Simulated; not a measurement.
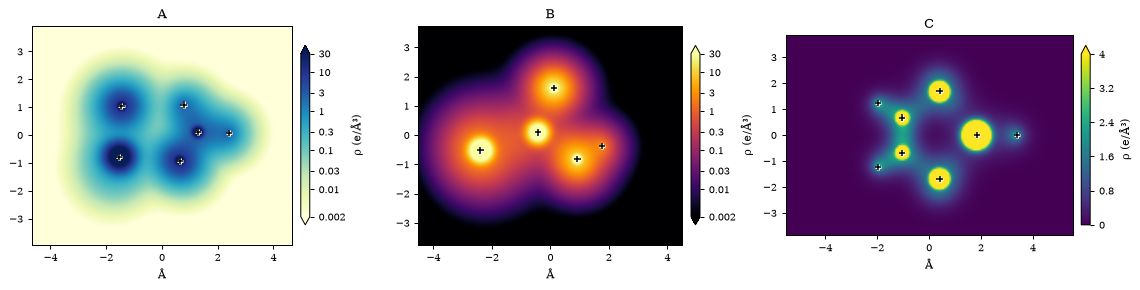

The electron density of 3 systems, each on a plane through atoms (crosses mark nuclei in the plane).

These are results of isolated molecule in a Gaussian basis; Kohn-Sham density functional theory, functional PBE0, not measurements.

System 1: C2H3GaS2 (SMILES C1=C[S][GaH][S]1), the molecular plane. Geometry: B3LYP-D3(BJ)/def2-SVP.

```yaml
atoms:
  - { symbol: C, position_ang: [-0.2804, 0.5741, -1.1938] }
  - { symbol: C, position_ang: [0.9177, 0.0590, -0.8468] }
  - { symbol: Ga, position_ang: [-0.7961, -0.6059, 1.4594] }
  - { symbol: S, position_ang: [1.2652, -0.7924, 0.6573] }
  - { symbol: S, position_ang: [-1.7444, 0.5016, -0.2143] }
  - { symbol: H, position_ang: [-0.4028, 1.0878, -2.1509] }
  - { symbol: H, position_ang: [1.7733, 0.1522, -1.5206] }
  - { symbol: H, position_ang: [-1.3969, -1.1031, 2.7957] }
```

System 2: CH5GaO3, the plane of atoms C1, O3 and Ga2. Geometry: r2SCAN-D4/def2-SVP.

```xyz
10

C    -1.3368   -0.8957    1.0831
Ga    0.5366   -0.0705   -1.0621
O    -0.2791   -1.2428    0.5905
O    -0.9167    1.0311   -1.0463
O     1.9240    0.6490   -0.1827
H    -1.4306    1.0064   -1.8624
H     1.7058    1.5233    0.1642
H    -1.8913   -0.0314    0.6563
H    -1.7406   -1.4451    1.9616
H     0.7512   -1.1797   -2.1249
```

System 3: FHOSeSi (SMILES O[Si](F)=[Se]), the molecular plane. Geometry: r2SCAN-D4/def2-SVP.

```xyz
5

F    -2.0603   -1.7893    1.7889
O    -0.3505   -0.3305    0.5362
Se    0.6834   -1.2961    3.5496
Si   -0.5875   -1.1356    1.9401
H    -1.0649   -0.3619   -0.1159
```

Q: Which map belongs to which system?

A: Panel A is system 2, CH5GaO3: the plane holds C, Ga, O and H. C–O (1.22 Å): ρ at the midpoint is about 3.3 e/Å³. Panel B is system 3, FHOSeSi: the plane holds F, O, Se, Si and H. Si–F (1.62 Å): ρ is about 1.1 e/Å³ halfway. Panel C is system 1, C2H3GaS2: the plane holds C, Ga, S and H. C–C (1.35 Å): ρ at the midpoint is about 2.3 e/Å³.

Time and hardware: 3 timed runs behind this (inputs of 5 to 10 atoms) took 18 to 27 s of wall time each, on 1 to 2 threads of Intel Xeon at 2.5 GHz (Skylake/Cascade Lake). Launch command of the longest: `dft run input.yaml --threads 2 --pin off --max-ram 4350MiB --events-out events.jsonl --progress --plain --runs-dir runs`. The hosts were shared with other jobs. The program was a development build.
